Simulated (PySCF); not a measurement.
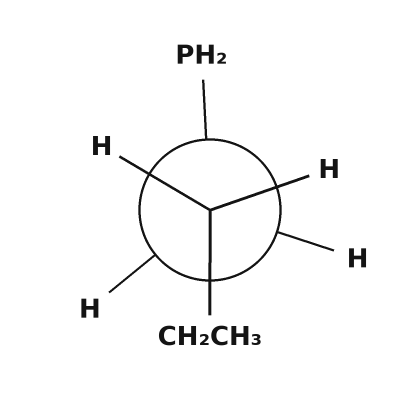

A Newman projection along the C–C bond, carbon in front; angles are drawn as computed, but eclipsed bonds slightly apart. Geometry: a distorted geometry made from a computed GFN2-xTB structure, not a minimum.

Which molecule is it?

Answer. C4H11P, CCCCP

What is the torsion angle from the front CH2CH3 to the back PH2? The sign is positive where the front bond must turn clockwise to cover the back bond.

Answer. 177°, antiperiplanar (anti).

Run time: the PBE0/pcSseg-1 NMR shielding run behind this (16 atoms in its input) took 14 s (wall time) on one thread of Arm Neoverse V1, with a peak memory of 0.71 GiB. The host was shared with other jobs.
